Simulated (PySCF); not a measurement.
**Polarizability calculation of CH$_{3}$GaOS**

CH$_{3}$GaOS, SMILES [OH][GaH][CH]=S, computed with HF/pc-1, RHF (PySCF 2.14.0).

The geometry comes from this level: GFN2-xTB.

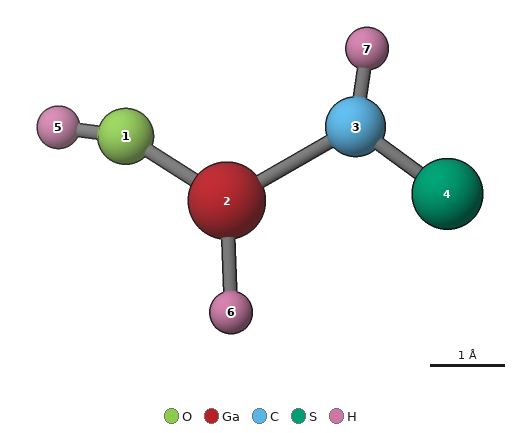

**Figure 1.** The structure as given in the input (ball-and-stick view, seen at a tilt; atoms are numbered from 1 in the order of the input). Sticks mark near contacts.

## Input file (calc.py)
```python
import numpy
from pyscf import gto
from pyscf.prop.polarizability import rhf

mol = gto.M(
    atom='''
O     -1.900346     2.611942    -1.616321
Ga     0.036944     1.156758     0.498888
C      0.745705    -2.583823     0.009297
S      2.575980    -3.802960     2.120802
H     -2.815257     3.984544    -2.331355
H      1.338890     2.420116     2.818734
H      0.018104    -3.786577    -1.500046
''',
    max_memory=1860,
    charge=0,
    verbose=3,
    spin=0,
    basis='pc-1',
    unit='bohr',
)

mf = mol.RHF()
mf.conv_tol = 1e-10
mf.kernel()
if not mf.converged:
    mf = mf.newton().run(mf.mo_coeff, mf.mo_occ)

etot = mf.e_tot
print('E(%s) = %.9f' % ('HF', etot))
pol = rhf.Polarizability(mf)
alpha = pol.polarizability()
print('isotropic polarizability %.4f bohr^3' % (numpy.trace(alpha) / 3))
alpha_w = pol.polarizability_with_freq(freq=0.0774)
beta = pol.hyper_polarizability()
```

Command:
```bash
OMP_NUM_THREADS=1 python calc.py
```

## Output
```
converged SCF energy = -2435.07574012727
E(HF) = -2435.075740127
isotropic polarizability 49.2327 bohr^3
```

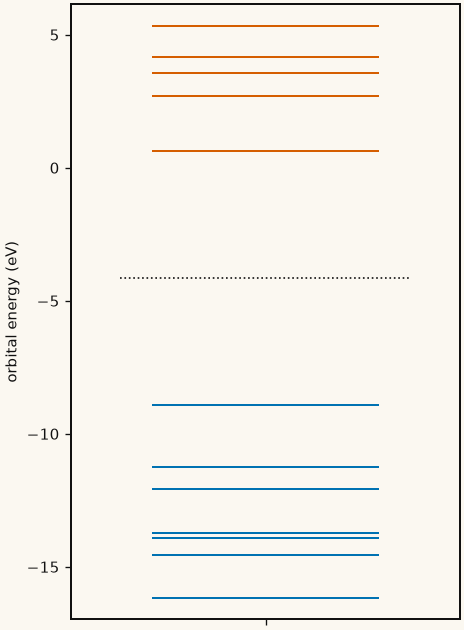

**Figure 2.** Orbital energies near the frontier; the dotted line parts filled from empty levels, and levels within 0.02 eV of each other stand side by side. Highest filled −8.93 eV, lowest empty 0.65 eV, 9.58 eV apart.

## Key numbers

| quantity | value |
| --- | --- |
| outcome | converged |
| total energy | −2435.075740 hartree |
| basis functions | 88 |
| HOMO | −8.93 eV |
| LUMO | 0.65 eV |
| dipole moment | 2.69 D |
| hardware | 1 thread of Arm Neoverse V1, 24 GiB of memory available, shared host |
| wall time | 1.9 min |
| peak memory | 0.18 GiB |
